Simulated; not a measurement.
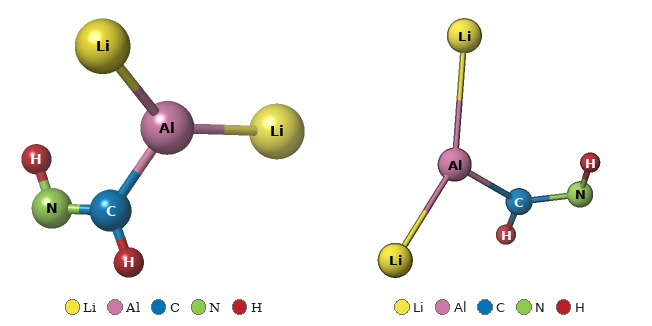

Two views of one molecule.

> Give the formula.

CH2AlLi2N, 7 atoms: 1 carbon, 2 hydrogen, 1 aluminium, 2 lithium and 1 nitrogen.

> How many atoms are distinct by symmetry?

7: 1 Li, 1 Al, 1 Li, 1 C, 1 N, 1 H, 1 H.

> Which point group does it belong to?

C1.

> How many bonds of each kind are drawn?

2 Al–Li, 1 C–N, 1 N–H, 1 C–Al, 1 C–H. Sticks follow a distance rule.

The parts below concern this one geometry. Atoms keep their numbers from picture to picture. The computed structure is the end point of a PBE0-D4/def2-TZVP optimisation. No frequency run is at hand to confirm it as a minimum.

## Dipole moment

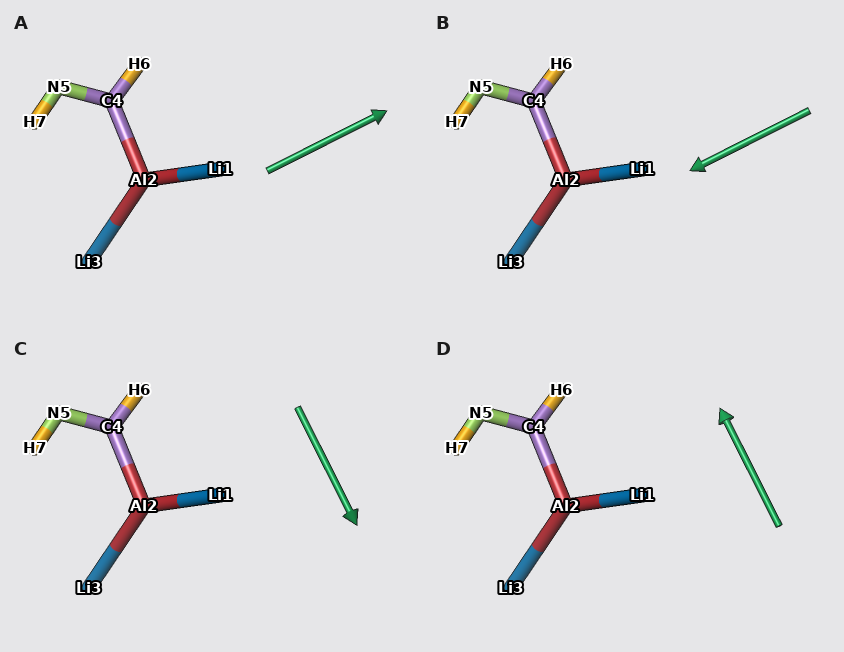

The same molecule four times, each with an arrow. No frequency run is at hand to confirm it as a minimum. Properties computed with RKS PBE0-D4/def2-TZVP.

> Which arrow points along the dipole moment, from the negative to the positive end?

C. The dipole moment is 5.96 D; it points from the side of N5 to the side of Li1, Li3 (the outermost atoms at the two ends).

## Electronic properties

No frequency run is at hand to confirm it as a minimum. Level of theory: RKS PBE0-D4/def2-TZVPP.

Predict the main results.

- HOMO energy (Kohn–Sham orbital): −3.78 eV
- LUMO energy (Kohn–Sham orbital): −1.46 eV
- HOMO–LUMO gap: 2.33 eV
- dispersion correction: −10.2 kJ/mol

## Charges

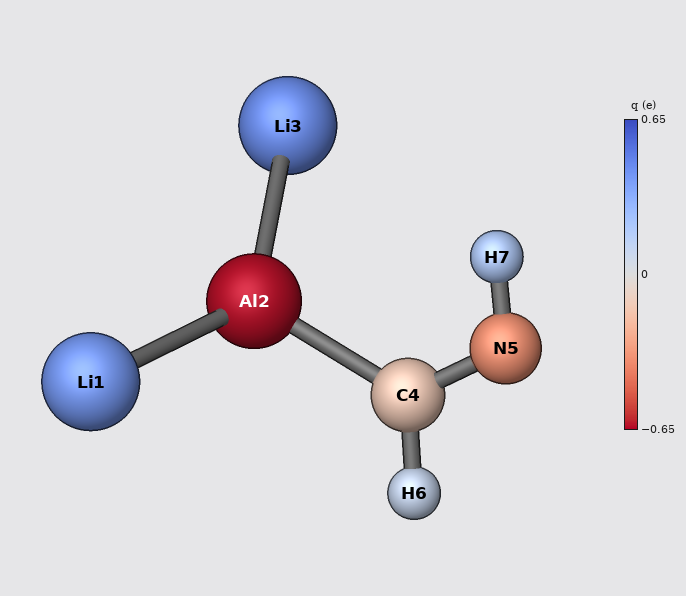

Atoms are coloured by their Mulliken charges. No frequency run is at hand to confirm it as a minimum. Properties computed with RKS PBE0-D4/def2-TZVP.

List the Mulliken charges.

```
atom  value (e)
 Li1       0.40
 Al2      −0.63
 Li3       0.43
  C4      −0.13
  N5      −0.34
  H6       0.09
  H7       0.18
```

Mulliken values depend strongly on the basis set and can even reverse the polarity of a bond.

Wall times with 7 atoms in the input: PBE0-D4/def2-TZVPP, 2.9 s; PBE0-D4/def2-TZVP, 58 s. They ran on 2 threads of Arm Neoverse V2. Launch command: `dft run in.yaml --threads 2 --pin off --events-out ev --progress --plain --max-ram 4352MiB`. This isn't a like-for-like benchmark. The hosts were shared, so the times are rough. The program was a development build.
